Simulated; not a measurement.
# A vibronic line shape, S = 42.9

A model of a colour centre with displaced harmonic modes; the modes are chosen for illustration and stand for no material. The left panel shows one vibration and how strongly an electronic transition excites it, the right one the spectrum that follows, at 4 K and 400 K. The transition without any vibration lies at 4.606 eV (dashed).

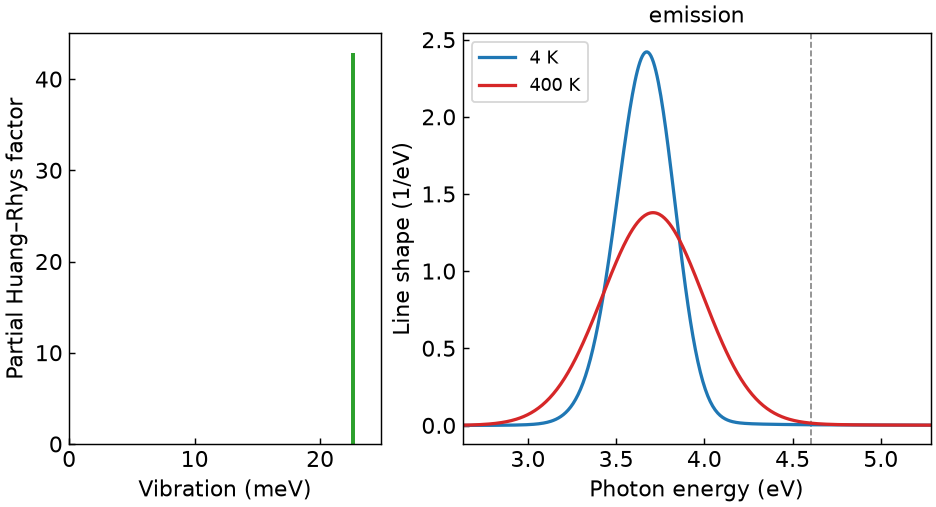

The Huang–Rhys factor is 42.90, the mean number of quanta that the transition leaves behind at low temperature, and the relaxation energy 0.97 eV. At absolute zero the zero-phonon line has a share exp(−42.90) = 2.3 × 10⁻¹⁹ of the line shape, before the factor of the photon energy that emission and absorption add, so the spectrum is all sideband. From 4 K to 400 K the emission's width at half height goes from 371 to 665 meV.

Unless a measurement is named, the values are calculated.

Cost of the run (sum-sidebands (post-processing)): 1.1 s of wall time on 1 thread of Arm Neoverse N1, shared host.
